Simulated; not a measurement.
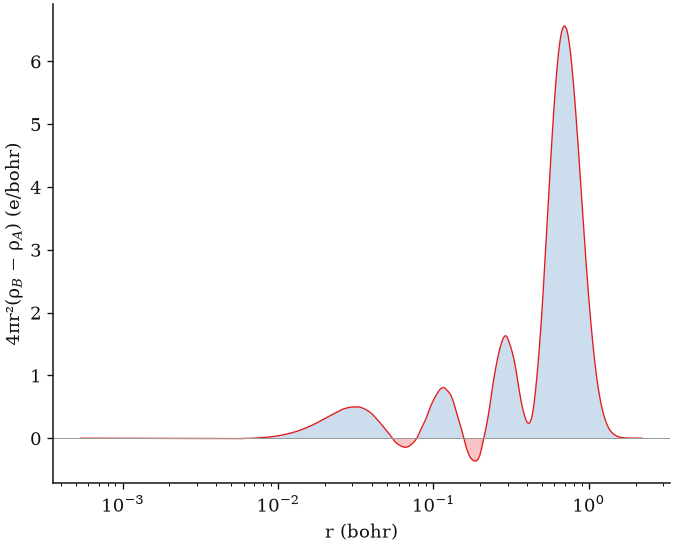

Two charge states of neptunium were computed: Np²⁶⁺ in [Kr] 4d10 4f14 5s2 5p5 (high spin); Np²⁹⁺ in [Kr] 4d10 4f14 5s2 5p2 (high spin). All numbers are computed, not measured: non-relativistic Kohn-Sham, LB94 model potential, spin-polarised, spherical densities, point nucleus (the in-house radial solver).

The plot shows the radial density of run B less that of run A; on the logarithmic r axis, areas aren't charges.

> Which run is A and which is B? Where does the charge move?

A is Np²⁹⁺ in [Kr] 4d10 4f14 5s2 5p2 (high spin); B is Np²⁶⁺ in [Kr] 4d10 4f14 5s2 5p5 (high spin). B holds 3.0 electrons more than A where the difference is positive (most at r = 0.69 bohr) and hardly less anywhere, a net change of +3.

Timing: of two timed runs behind this, the shorter took 0.41 s of wall time and the longer 0.44 s, on one thread (processor not recorded).
